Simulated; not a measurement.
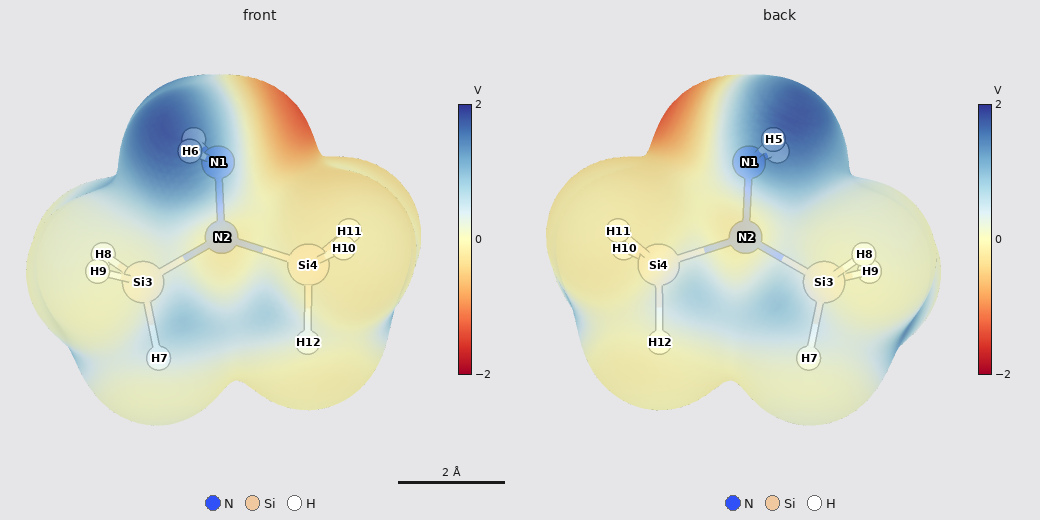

H₈N₂Si₂. The electrostatic potential painted on the density surface at 0.002 e/bohr³, seen from the front and from behind; red is negative and blue positive.

Geometry: PBE0-D4/def2-TZVP.

The calculation used RKS PBE0-D4/def2-TZVPP.

```yaml
atoms:
  - { symbol: N, position_ang: [-1.1059, 0.9530, -0.6196] }
  - { symbol: N, position_ang: [-0.0904, 0.0877, -0.0977] }
  - { symbol: Si, position_ang: [-0.1134, -0.2436, 1.5967] }
  - { symbol: Si, position_ang: [0.9589, -0.4339, -1.3699] }
  - { symbol: H, position_ang: [-2.0230, 0.5591, -0.4360] }
  - { symbol: H, position_ang: [-1.0519, 1.8603, -0.1683] }
  - { symbol: H, position_ang: [1.0136, -1.1511, 1.9234] }
  - { symbol: H, position_ang: [-1.4102, -0.8714, 1.9816] }
  - { symbol: H, position_ang: [0.0030, 1.0252, 2.3716] }
  - { symbol: H, position_ang: [1.6338, 0.7214, -2.0184] }
  - { symbol: H, position_ang: [0.2084, -1.1829, -2.4122] }
  - { symbol: H, position_ang: [1.9771, -1.3239, -0.7511] }
```

### Describe the electrostatic potential map.

The most negative region (about −1.2 V) lies over N1, the most positive (about +1.8 V) over H5 and H6. N1 is a likely acceptor of a hydrogen bond.

Run time: a run of the PBE0-D4/def2-TZVPP single point behind this (12 atoms in its input) took 1.9 s of wall time on 4 threads of Intel Xeon Platinum 8581C. Command: `dft run in.yaml --threads 4 --pin off --events-out ev --progress --plain --max-ram 10444MiB`. The host was shared, and the program was a development build.
